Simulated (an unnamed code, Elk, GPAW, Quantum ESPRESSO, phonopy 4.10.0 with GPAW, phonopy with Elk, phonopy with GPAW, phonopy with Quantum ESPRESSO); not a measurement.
Below: the vibrational modes at Γ of KAl, space group Pm-3m.

Computed with phonopy 4.10.0 with GPAW 26.7.0: DFT LDA, scalar-relativistic, plane waves, GPAW PAW setups. Settings: cutoff 500 eV, smearing width 0.1 eV, 10×10×10 k-mesh, 1×1×1 supercell, displacement 0.01 Å, n displaced cells 2.

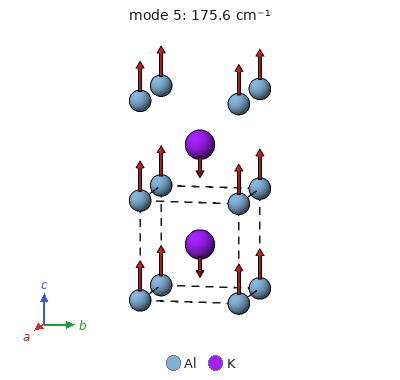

Displacement patterns of mode 5 at Γ; arrows are exaggerated. 1×1×2 cells are drawn. Some periodic images of atoms are drawn too.

Describe the result.

2 atoms give 6 modes, of which three are translations at zero and 3 are optical. In the optical mode the centre of mass rests, so Al takes the share M(K)/(M(Al) + M(K)) = 59 % of the kinetic energy. The highest mode in this list at Γ, 175.6 cm⁻¹, has its largest share on Al (59 % of the kinetic energy).

Run time: 28 s on 2 MPI ranks of AMD EPYC 7B13 (Zen 3), shared host (GPAW, forces on displaced supercells, LDA, KAl, 2 atoms, k-mesh 10×10×10, supercell 1×1×1).

[Hosts, paths, dates, database ids (printed as entryN), source tags and the programs' standing remarks are cut or masked in the printed files.]

[This study's Quantum ESPRESSO runs used version 7.5.]
